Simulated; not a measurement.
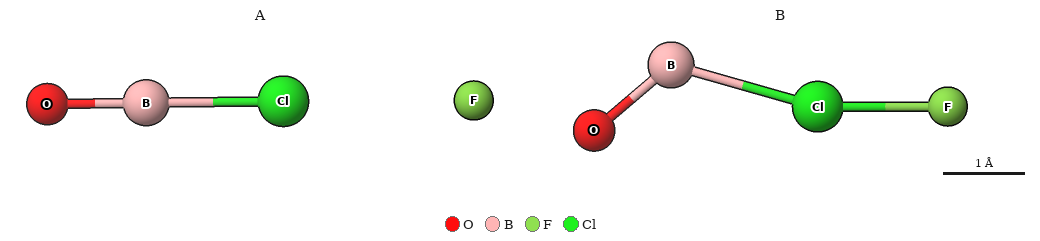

Two geometries of BOClF (charge −1), drawn at one scale. One is the start of a relaxation, the other its converged end. A ball-and-stick model, seen face on.

Computed with an electronic-structure code, RKS PBE-D4/def2-SVPD. (force threshold 0.03 eV/Å; at most 250 steps)

### Which one is relaxed?

Structure A is the relaxed one. The largest move after the best rigid fit is that of the F atom, 0.58 Å. By element the largest moves are F 0.58 Å, B 0.47 Å, O 0.47 Å, Cl 0.20 Å. Some distances before and after: Cl–F 1.620 → 2.378 Å, B–Cl 1.910 → 1.713 Å, B–O 1.257 → 1.235 Å. Bonds break, among them: Cl–F (1.62 → 2.38 Å). Among the angles between lasting bonds that change: O–B–Cl 123.8° → 179.8°. Over 6 geometry steps the energy falls by 3.680 eV. The largest force component goes from 7.5 to 0.016 eV/Å. The run took 3 s on 2 threads of AMD EPYC 9R45 96-Core, on a shared host.
